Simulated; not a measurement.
# SnS2 monolayer (1T): modes against biaxial strain in the plane of the sheet, part 2 of 2

Aim: how do the optical modes of SnS2 monolayer (1T) shift and split under this strain?

DFT PBE, scalar-relativistic, plane waves, PAW; PAW set soft_1.

So far, highest optical mode at the zone centre (no LO-TO term) (cm⁻¹): step 5 (modes at rest) 343.

### Step 6. A member of the series: biaxial strain of +5 % in the plane of the sheet

The cell takes a biaxial strain of +5 % in the plane of the sheet. The cell is held, and the atoms relax in it.

Input file input.yaml:

```yaml
crystal:
  lattice:
    - [3.8865495145, 0.0, 0.0]
    - [-1.9432747572, 3.3658506126, 0.0]
    - [0.0, 0.0, 29.504]
  atoms:
    - { symbol: Sn, position: [0.0, 0.0, 0.3389370933] }
    - { symbol: S, position: [0.3333333333, 0.6666666667, 0.3872751707] }
    - { symbol: S, position: [0.6666666667, 0.3333333333, 0.2905990159] }
  periodic: [true, true, false]
kpoints:
  mp_grid: { grid: [9, 9, 1] }
hamiltonian:
  xc: pbe
  pseudopotentials: { kind: paw, paw: { folder: soft_1 } }
scf:
  occupations: { method: fixed }
output:
  forces: true
  stress: true
  eigenvalues: true
relax:
  adjacent_minimum: "off"
  f_tol: 0.001
  max_steps: 60
```

The run is started by

```
$ dft run input.yaml --threads 4 --pin off --max-ram 16384MiB --backend cpu --events-out ev --progress --plain --runs-dir out
```

Numbers of over 12 decimals in the logs are rounded to 6 here.

The log of the run:

```text
[...]
--- Relaxed structure (4 steps of the walk, 3 accepted, 0 SCFs on fresh bases) ---
  F+E_penalty+E_count = -7829.41529191 eV   max|allowed force component| = 1.948e-5 eV/Å
  cell:  # Å, volume = 385.9579 Å³
    - [3.886550, -2.8867607556775278e-11, 0.0]
    - [-1.943275, 3.365851, 0.0]
    - [0.0, 0.0, 29.504]
  atoms:
    - { symbol: Sn, position: [0, 0, 0.338937] }
    - { symbol: S, position: [0.333333, 0.666667, 0.386813] }
    - { symbol: S, position: [0.666667, 0.333333, 0.291061] }
[key lines of the parts left out:]
SCF converged after 5 iterations
Free energy (F): -7829.415292 eV
Fermi energy:    -6.954117 eV
P = ½ c Tr σ = -3.3706 N/m
```

Elapsed: 5.6 s, on 4 threads of Arm Neoverse V2, shared host; peak memory 0.6 GiB.

The steps of the relaxation:

```tsv
step	energy less that of the first step (eV)	largest force component (eV/Å)
1	0.0000	0.1106
2	0.0028	0.1892
3	-0.0015	0.0030
4	-0.0015	0.0000
```

Relaxation step 2 was tried and not accepted.

The run keeps the 12 symmetry operations that it works with, so distortions that break them were not tested.

The atoms that moved most (Å):

```tsv
atom	dx	dy	dz	length
S2	0.000	0.000	-0.014	0.014
S3	0.000	0.000	0.014	0.014
```

Final coordinates:

```xyz
3
Lattice="3.8865 0.0000 0.0000 -1.9433 3.3659 0.0000 0.0000 0.0000 29.5040" Properties=species:S:1:pos:R:3
Sn    0.0000    0.0000   10.0000
S     0.0000    2.2439   11.4125
S     1.9433    1.1220    8.5875
```

Numbers from this step:

```
gap on the k-mesh : 1.534 eV
area per atom     : 4.361 Å²
```

The largest force component left is 0.019 meV/Å.

### Step 7. Modes of this member: biaxial strain of +5 % in the plane of the sheet

The zone-centre modes follow for biaxial strain of +5 % in the plane of the sheet.

input.yaml, the sections that differ from step 6:

```yaml
crystal:
  lattice:
    - [3.8865495145, 0.0, 0.0]
    - [-1.9432747572, 3.3658506126, 0.0]
    - [0.0, 0.0, 29.504]
  atoms:
    - { symbol: Sn, position: [0.0, 0.0, 0.3389370933] }
    - { symbol: S, position: [0.3333333333, 0.6666666667, 0.3868130408] }
    - { symbol: S, position: [0.6666666667, 0.3333333333, 0.2910611458] }
  periodic: [true, true, false]
output:
  eigenvalues: true
phonons:
  method: dfpt
# kpoints, hamiltonian, scf: as in step 6
# relax: removed
```

The log of the run:

```text
[...]
Crystal: 3 atoms, lattice volume = 385.958 Å³
Basis set: ecut = 420 eV, 7599 PW (Γ), exchange–correlation on 54×54×400 points (8 copies of the dense FFT grid, shifted against one another)
Bands: 17, of which v1, the nominal top of the filled ones, is band 13 counted from 1 (12 counted from 0)
Symmetry: 12 space group operations
k-points: 25 of 81 (irreducible under 2 space group operations, time reversal used)
[...]
SCF iter   1: F=—  HF=-7829.991647 eV  |F-HF|=—  |Δ(HF+E_count)|=         —  Δρ=1.72e-2  dr2=2.00e0  ethr=3.10e-3  ⟨swp⟩=7.6  Hψ=2634  notcnv=0  defer=45
[...]
SCF iter  10: F=-7829.415292 eV  HF=-7829.415292 eV  |F-HF|=9.09e-13  |Δ(HF+E_count)|=  7.45e-10  Δρ=9.43e-8  dr2=4.86e-11  ethr=1.00e-12  ⟨swp⟩=23.1  Hψ=5802  notcnv=0
SCF 1 converged in 10 iterations: F = -7829.415292 eV  dr2 = 4.86e-11
[...]
SCF converged after 10 iterations
Free energy (F): -7829.415292 eV
[...]
Internal energy: -7829.415292 eV  (E = F + TS)
E sigma→0 (E₀):  -7829.415292 eV
Fermi energy:    -6.954102 eV
[...]
--- Band table (eV; the first three rows and the last of 25) ---
  k-point 0: bands = [... 9 lower, -7.6424, -7.3033, -7.3033, -7.2313, -5.3300, -3.6390, -1.9817, -1.9817]
  k-point 1: bands = [... 9 lower, -7.9952, -7.6389, -7.1810, -7.1528, -4.8784, -3.1146, -2.0137, -1.7115]
  k-point 2: bands = [... 9 lower, -8.5189, -8.2145, -7.1396, -7.1007, -4.7031, -2.5860, -1.1629, -1.1061]
  k-point 24: bands = [... 9 lower, -9.5924, -8.6170, -7.6124, -6.9541, -4.5168, -1.4033, -0.5696, -0.5458]
[...]
ASR residual: 2.094e-4 → 0.000e0 eV/Å²; symmetrization residual: 9.516e-6 eV/Å²
[...]
ASR residual per site (eV/Å²): 1.43e-4 2.09e-4 2.03e-4
  Γ frequencies (cm⁻¹): 0.00 0.00 0.00 169.59 169.59 184.82 184.82 262.88 308.21
[...]
```

Wall time 31 s (4 threads); peak memory 1.1 GiB.

Numbers from this step:

```yaml
sum_rule_residual_before_enforcement: 2.09e-4 eV/Å²
highest_optical_mode_at_the_zone_centre_no_lo_to_term: 308.2 cm⁻¹
lowest_optical_zone_centre_mode: 169.6 cm⁻¹
```

Without the LO-TO term. Patterns of degenerate modes are one choice out of their space. The modes at Γ (shares of kinetic energy by element, %):

```tsv
mode	frequency (cm⁻¹)	symmetry	Sn %	S %
1	0.0	acoustic	65	35
2	0.0	acoustic	65	35
3	0.0	acoustic	65	35
4	169.6	Eu	35	65
5	169.6	Eu	35	65
6	184.8	Eg	0	100
7	184.8	Eg	0	100
8	262.9	A1g	0	100
9	308.2	A2u	35	65
```

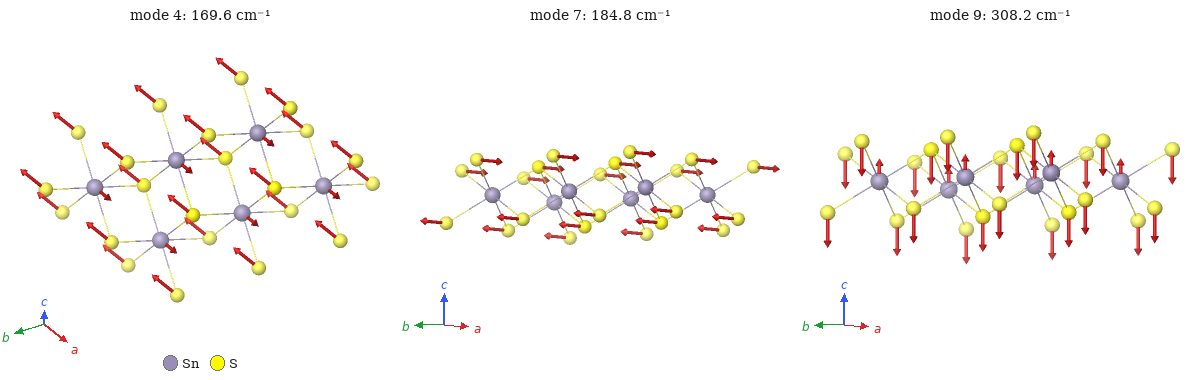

Displacement patterns of modes 4, 7 and 9 at Γ; arrows are exaggerated. 1×2×1 cells are drawn. Some periodic images of atoms are drawn too.

The lowest optical mode is real, 170 cm⁻¹, and the highest lies at 308.2 cm⁻¹.

For the highest optical mode at the zone centre (no LO-TO term), step 5 gave 343 cm⁻¹; this run, with strain 5 %, gives 308 cm⁻¹ (-10 %).

### Step 8. A member of the series: biaxial strain of -3 % in the plane of the sheet

The cell takes a biaxial strain of -3 % in the plane of the sheet. The cell is held, and the atoms relax in it.

input.yaml, the sections that differ from step 7:

```yaml
crystal:
  lattice:
    - [3.5904314562, 0.0, 0.0]
    - [-1.7952157281, 3.1094048516, 0.0]
    - [0.0, 0.0, 29.504]
  atoms:
    - { symbol: Sn, position: [0.0, 0.0, 0.3389370933] }
    - { symbol: S, position: [0.3333333333, 0.6666666667, 0.3899028896] }
    - { symbol: S, position: [0.6666666667, 0.3333333333, 0.287971297] }
  periodic: [true, true, false]
output:
  forces: true
  stress: true
  eigenvalues: true
relax:
  adjacent_minimum: "off"
  f_tol: 0.001
  max_steps: 60
# kpoints, hamiltonian, scf: as in step 7
# phonons: removed
```

The log of the run:

```text
[...]
Crystal: 3 atoms, lattice volume = 329.386 Å³
Basis set: ecut = 420 eV, 6321 PW (Γ), exchange–correlation on 48×48×400 points (8 copies of the dense FFT grid, shifted against one another)
Bands: 17, of which v1, the nominal top of the filled ones, is band 13 counted from 1 (12 counted from 0)
Symmetry: 12 space group operations
[...]
--- Relaxed structure (5 steps of the walk, 3 accepted, 0 SCFs on fresh bases) ---
  F+E_penalty+E_count = -7829.49345710 eV   max|allowed force component| = 4.489e-5 eV/Å
  cell:  # Å, volume = 329.3858 Å³
    - [3.590431, 0.0, 0.0]
    - [-1.795216, 3.109405, 0.0]
    - [0.0, 0.0, 29.504]
  atoms:
    - { symbol: Sn, position: [0, 0, 0.338937] }
    - { symbol: S, position: [0.333333, 0.666667, 0.390328] }
    - { symbol: S, position: [0.666667, 0.333333, 0.287546] }
[key lines of the parts left out:]
SCF converged after 4 iterations
Free energy (F): -7829.493457 eV
Fermi energy:    -6.571528 eV
P = ½ c Tr σ = 2.9916 N/m
```

Run time: 5.5 s. Hardware: 4 threads; peak memory 0.55 GiB; 20 s of CPU time.

The steps of the relaxation:

```tsv
step	energy less that of the first step (eV)	largest force component (eV/Å)
1	0.0000	0.1457
2	0.0003	0.1570
3	-0.0018	0.0024
4	-0.0018	0.0041
5	-0.0018	0.0000
```

Relaxation steps 2, 4 were tried and not accepted.

The run keeps the 12 symmetry operations that it works with, so distortions that break them were not tested.

The atoms that moved most (Å):

```tsv
atom	dx	dy	dz	length
S3	0.000	0.000	-0.013	0.013
S2	0.000	0.000	0.013	0.013
```

The relaxed structure:

```
Sn S
1.0
     3.59043    0.00000    0.00000
    -1.79522    3.10940    0.00000
     0.00000    0.00000   29.50400
Sn S
1 2
Cartesian
  0.0000 0.0000 10.0000
  0.0000 2.0729 11.5163
  1.7952 1.0365 8.4837
```

This step gave:

* gap on the k-mesh: 1.546 eV
* area per atom: 3.721 Å²

The largest force component left is 0.045 meV/Å.

### Step 9. Modes of this member: biaxial strain of -3 % in the plane of the sheet

The zone-centre modes follow for biaxial strain of -3 % in the plane of the sheet.

input.yaml, the sections that differ from step 8:

```yaml
crystal:
  lattice:
    - [3.5904314562, 0.0, 0.0]
    - [-1.7952157281, 3.1094048516, 0.0]
    - [0.0, 0.0, 29.504]
  atoms:
    - { symbol: Sn, position: [0.0, 0.0, 0.3389370933] }
    - { symbol: S, position: [0.3333333333, 0.6666666667, 0.3903284857] }
    - { symbol: S, position: [0.6666666667, 0.3333333333, 0.2875457009] }
  periodic: [true, true, false]
output:
  eigenvalues: true
phonons:
  method: dfpt
# kpoints, hamiltonian, scf: as in step 8
# relax: removed
```

The log of the run:

```text
[...]
Crystal: 3 atoms, lattice volume = 329.386 Å³
Basis set: ecut = 420 eV, 6321 PW (Γ), exchange–correlation on 48×48×400 points (8 copies of the dense FFT grid, shifted against one another)
Bands: 17, of which v1, the nominal top of the filled ones, is band 13 counted from 1 (12 counted from 0)
Symmetry: 12 space group operations
[...]
k-point 2: bands = [... 9 lower, -8.2576, -7.9630, -7.5214, -6.6479, -3.7597, -1.6976, -0.5386, -0.1921]
  k-point 24: bands = [... 9 lower, -9.7924, -8.6776, -7.8464, -7.0791, -3.8669, -1.1413, -0.5016, 0.2899]
[...]
ASR residual: 2.971e-4 → 0.000e0 eV/Å²; symmetrization residual: 8.841e-6 eV/Å²
[...]
ASR residual per site (eV/Å²): 2.97e-4 1.10e-4 1.12e-4
  Γ frequencies (cm⁻¹): 0.00 0.00 0.00 190.57 190.57 206.45 206.45 312.13 364.16
[...]
[key lines of the parts left out:]
SCF converged after 11 iterations
Free energy (F): -7829.493457 eV
Fermi energy:    -6.571545 eV
```

Wall time 24 s (4 threads); peak memory 0.93 GiB; 89 s of CPU time.

Numbers from this step:

```yaml
sum_rule_residual_before_enforcement: 2.97e-4 eV/Å²
highest_optical_mode_at_the_zone_centre_no_lo_to_term: 364.2 cm⁻¹
lowest_optical_zone_centre_mode: 190.6 cm⁻¹
```

Without the LO-TO term. Patterns of degenerate modes are one choice out of their space. Modes at Γ, with each element's share of the kinetic energy:

```tsv
mode	frequency (cm⁻¹)	symmetry	Sn %	S %
1	0.0	acoustic	65	35
2	0.0	acoustic	65	35
3	0.0	acoustic	65	35
4	190.6	Eg	0	100
5	190.6	Eg	0	100
6	206.4	Eu	35	65
7	206.4	Eu	35	65
8	312.1	A1g	0	100
9	364.2	A2u	35	65
```

The lowest optical mode is real, 191 cm⁻¹, and the highest lies at 364.2 cm⁻¹.

Between step 5 and this run (strain -3 %) the value for the highest optical mode at the zone centre (no LO-TO term) moves from 343 cm⁻¹ to 364 cm⁻¹ (+6 %).

### Step 10. All members side by side

The members are set side by side, also those not shown above.

Energies are extrapolated to zero smearing, and E0 is that at rest; the cell is clamped and the atoms are relaxed. State of the crystal along the series:

```tsv
strain (%)	E - E0 (meV/atom)	gap on mesh (eV)
-3	20.67	1.546
-2	8.945	1.58
-1	2.177	1.61
0	0	1.637
1	2.078	1.66
2	8.086	1.674
3	17.72	1.655
4	30.69	1.594
5	46.73	1.534
```

Optical modes are counted from below at rest and tracked from member to member by their patterns, and modes that stay within 0.3 cm⁻¹ of each other stand once; labels, where given, are those at rest; the cell is clamped and the atoms are relaxed. Optical modes along the series:

```tsv
strain (%)	optical mode 1 Eg (cm⁻¹)	optical mode 2 Eu (cm⁻¹)	optical mode 3 A1g (cm⁻¹)	optical mode 4 A2u (cm⁻¹)
-3	190.6	206.4	312.1	364.2
-2	189.3	202.5	306.6	357.1
-1	188.2	198.3	300.8	350.1
0	187.2	193.9	294.9	343.1
1	186.3	189.4	288.9	336.1
2	185.6	184.7	282.7	329.1
3	185.2	179.8	276.3	322.2
4	184.9	174.8	269.7	315.2
5	184.8	169.6	262.9	308.2
```

Value and slope at zero strain of a cubic (a lower polynomial where under five rows exist) through the rows within 2 % of rest. Slopes at rest:

```tsv
mode	frequency (cm⁻¹)	shift per percent of strain (cm⁻¹)
optical mode 1 Eg	187.2	-0.92
optical mode 2 Eu	193.9	-4.44
optical mode 3 A1g	294.9	-5.96
optical mode 4 A2u	343.1	-6.98
```

### Step 11. Summary of results

```
members                                                          : 9
highest optical mode at the zone centre (no LO-TO term), at rest : 343.1 cm⁻¹
optical mode 1 Eg, shift per percent                             : -0.92 cm⁻¹
optical mode 2 Eu, shift per percent                             : -4.44 cm⁻¹
optical mode 3 A1g, shift per percent                            : -5.96 cm⁻¹
optical mode 4 A2u, shift per percent                            : -6.98 cm⁻¹
```

**Reading.** The fastest shift in the table of slopes is -7.0 cm⁻¹ for each percent (optical mode 4 A2u). These are harmonic frequencies at zero temperature: anharmonic shifts, linewidths and thermal expansion are left out. Spin-orbit coupling is left out, which can matter for the heavy elements here. The starting cell was built on a prototype and not taken from a measurement. Only the zone centre was solved, so an instability at another wavevector cannot show here. In a sheet the LO-TO splitting vanishes at the zone centre, so no such term is missing here.

[Logs are printed without paths, hosts, clocks, repeated set-up lines and the standing remarks that a program may print on its own settings, such as how far it seeks lower states.]

[Hosts, paths, dates, database ids (printed as entryN), source tags and the programs' standing remarks are cut or masked in the printed files.]
